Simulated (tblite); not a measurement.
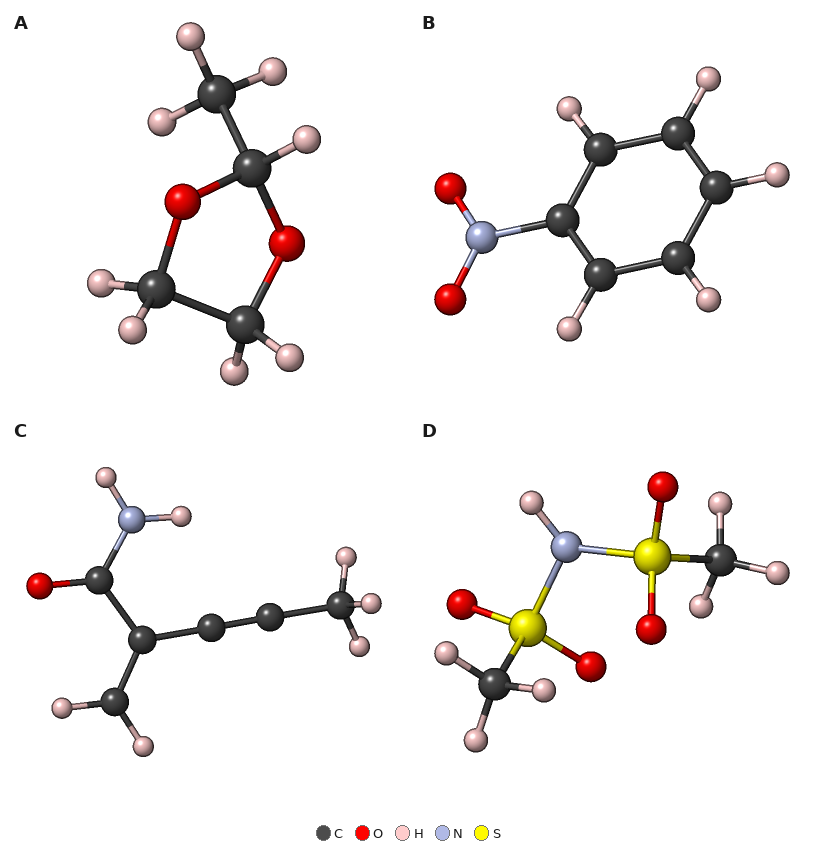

Source: calculation with tblite.

```xyz
14
charge 0, multiplicity 1
O     2.8305   -1.0772   -0.4524
N     2.2982   -0.0282   -0.1586
O     2.8893    1.0079    0.0588
C     0.8593   -0.0113   -0.0603
C     0.2149    1.1739    0.2727
C    -1.1641    1.1849    0.3641
C    -1.8848    0.0236    0.1271
C    -1.2324   -1.1552   -0.2037
C     0.1462   -1.1795   -0.2997
H     0.8023    2.0613    0.4518
H    -1.6792    2.0977    0.6206
H    -2.9619    0.0370    0.2002
H    -1.8001   -2.0545   -0.3864
H     0.6811   -2.0810   -0.5563
```

**Which picture belongs to the input above?**

B. The file holds C6H5NO2, `O=[N+]([O-])c1ccccc1`.

Run times: 4 timed runs behind this (inputs of 14 to 16 atoms) needed 0.26 to 0.59 s of wall time each, on one thread of various Arm Neoverse and Intel Xeon processors. The hosts were shared with other jobs, which can slow a run.
